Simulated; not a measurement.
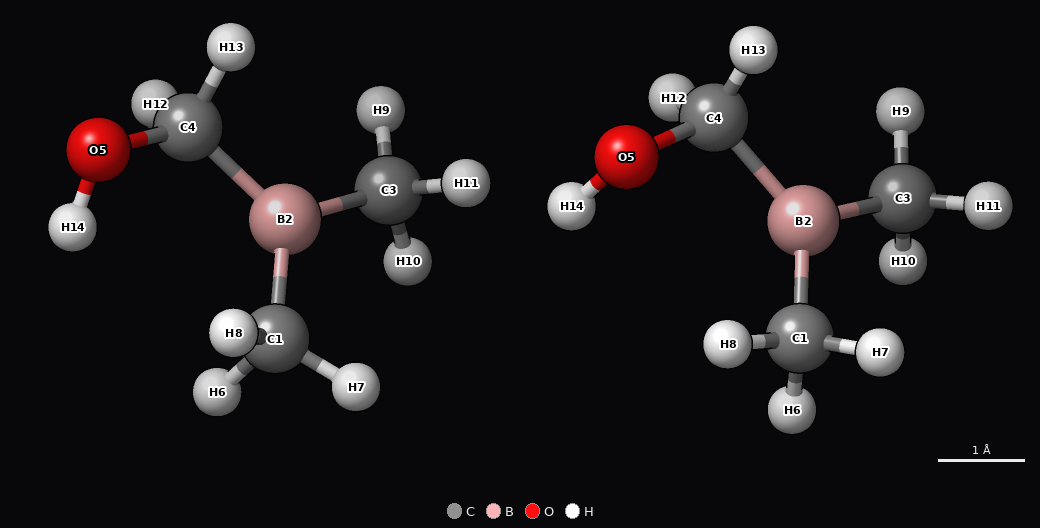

Two geometries of C3H9BO (coarse preliminary run), drawn at one scale. One is the start of a relaxation, the other its converged end. A ball-and-stick model, seen at a tilt.

All numbers below come from RKS PBE-D4/def2-SVP. Settings: force threshold 0.03 eV/Å; at most 200 steps.

Which geometry has the lower energy?

The left one is the relaxed one. The start comes from a force field. Over 22 accepted moves (26 points after the start) the energy falls by 11.7 kcal/mol. The largest force component goes from 5.2 to 0.012 eV/Å. The line search rejected the trial steps at points 3, 9, 14, 17 of the run, counted from 0. The atom that moves furthest after the best rigid fit is H6 (0.68 Å). By element the largest moves are H 0.68 Å, C 0.15 Å, O 0.15 Å, B 0.03 Å. Near-neighbour distances that change, for instance: C4–H13 1.025 → 1.117 Å, B2–C4 1.623 → 1.580 Å, C1–B2 1.536 → 1.576 Å, C4–O5 1.461 → 1.423 Å. Among the angles between lasting bonds that change: H12–C4–H13 115.1° → 102.5°, B2–C4–O5 108.5° → 119.2°, B2–C1–H6 114.3° → 106.7°. Among other motions, groups turn about C1–B2 by about 35°, C4–O5 by about 35°. Cost: 52 s on 4 threads of Arm Neoverse N1, with other jobs on the host.
